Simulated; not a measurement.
# Band gap in an electric field: 1T-CdCl₂ bilayer, AA

Runs of 1T-CdCl₂ bilayer, AA, by PBE; each point is a run of its own.

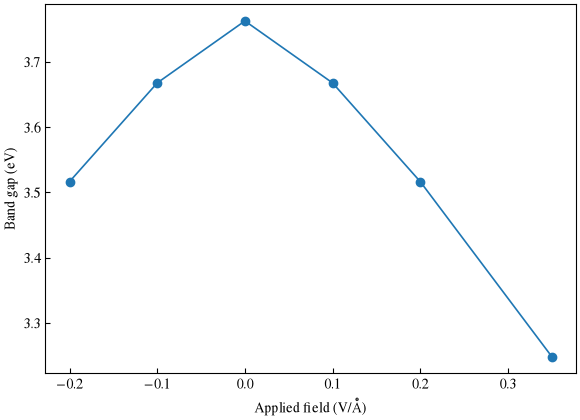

Without a field the gap is 3.76 eV; at 0.35 V/Å it is 3.25 eV.

```
Applied field (V/Å)  Band gap (eV)
               −0.2           3.52
               −0.1           3.67
                  0           3.76
                0.1           3.67
                0.2           3.52
               0.35           3.25
```

Unless a measurement is named, the values are calculated.

Measured cost of this study's runs, whether or not they are used above (PBE-D3(BJ), CdCl2, 6 atoms, k-mesh 12×12×1, cutoff 420 eV), all on 4 threads of AMD EPYC 7R13 (Zen 3), shared host:

| run | runs | wall time |
| --- | --- | --- |
| SCF, bands and DOS | 2 | 17 to 18 s each |
| SCF and bands | 4 | 10 to 11 s each |
